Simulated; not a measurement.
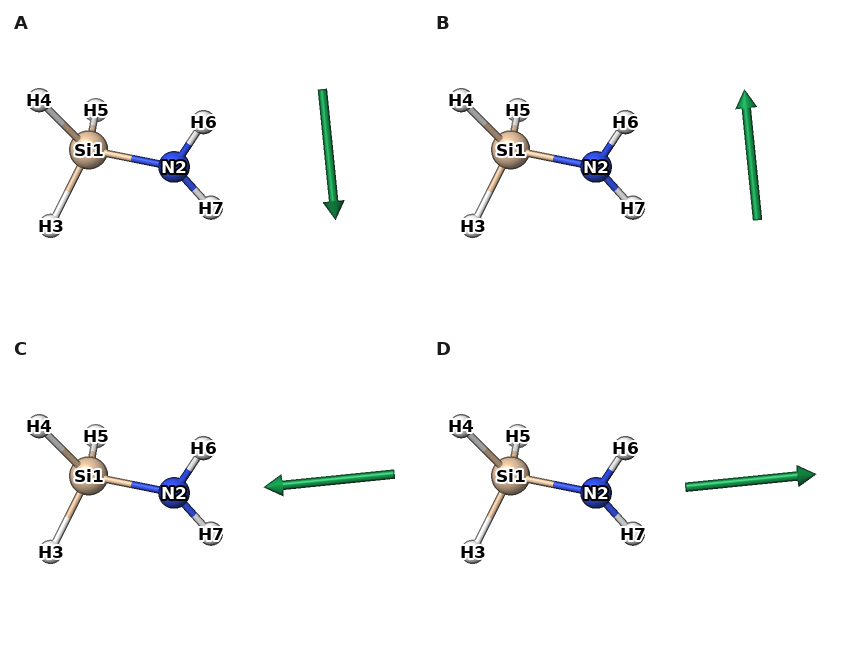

The same molecule four times, each with an arrow. The geometry was computed by an optimisation with PBE0-D4/def2-TZVP. No frequency run is at hand to confirm it as a minimum. Level of theory: RKS PBE0-D4/def2-TZVP.

> Which arrow points along the dipole moment, from the negative to the positive end?

D. The dipole moment is 1.37 D; it points from the side of H3, H4 to the side of H6, H7 (the outermost atoms at the two ends).

Run time: the PBE0-D4/def2-TZVP relaxation behind this (7 atoms in its input) took 5.5 s of wall time on 4 threads of Arm Neoverse N1. The host was shared, and the program was a development build.
